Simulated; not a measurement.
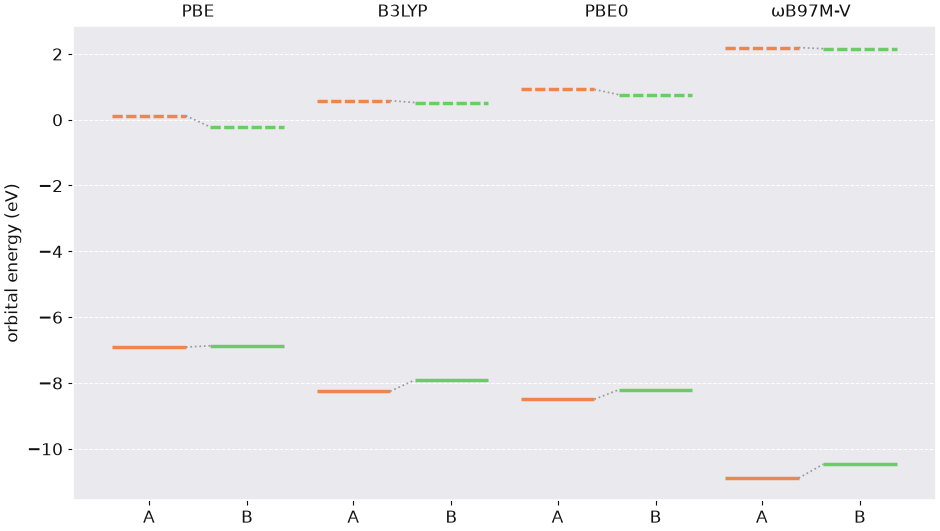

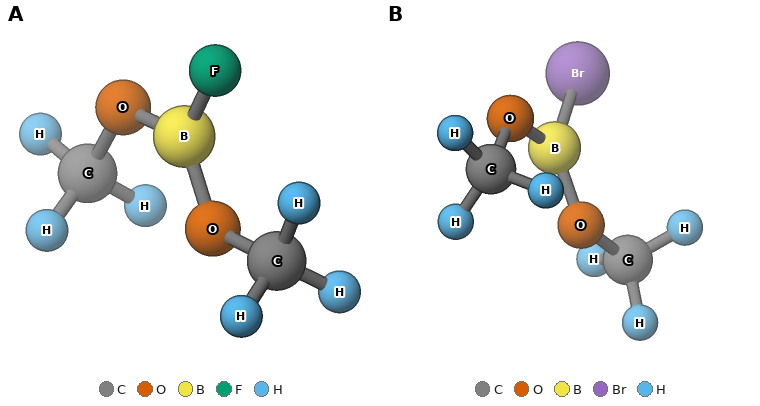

One change: A, C₂H₆BFO₂ (SMILES COB(F)OC), becomes B, C₂H₆BBrO₂ (SMILES COB(Br)OC). F on B is replaced by Br. HOMO (solid) and LUMO (dashed) computed in def2-TZVPP at PBE0-D4/def2-TZVP geometries, both minima by their frequencies, gas phase. Empty levels above zero depend strongly on the basis.

### What does the change do to HOMO and LUMO?

PBE: the HOMO rises by 0.04 eV, the LUMO falls by 0.34 eV, and the separation goes from 7.03 to 6.65 eV. B3LYP: the HOMO rises by 0.34 eV, the LUMO falls by 0.06 eV, and the separation goes from 8.83 to 8.44 eV. PBE0: the HOMO rises by 0.29 eV, the LUMO falls by 0.16 eV, and the separation goes from 9.42 to 8.96 eV. ωB97M-V: the HOMO rises by 0.42 eV, the LUMO falls by 0.04 eV, and the separation goes from 13.09 to 12.63 eV.

### Do the functionals agree on the effect?

They agree on the direction for both levels; the HOMO shift lies between 0.04 and 0.42 eV and the LUMO shift between −0.34 and −0.04 eV, while the separations themselves differ by up to 6.1 eV between functionals.

Caveats: one conformer of each flexible molecule.
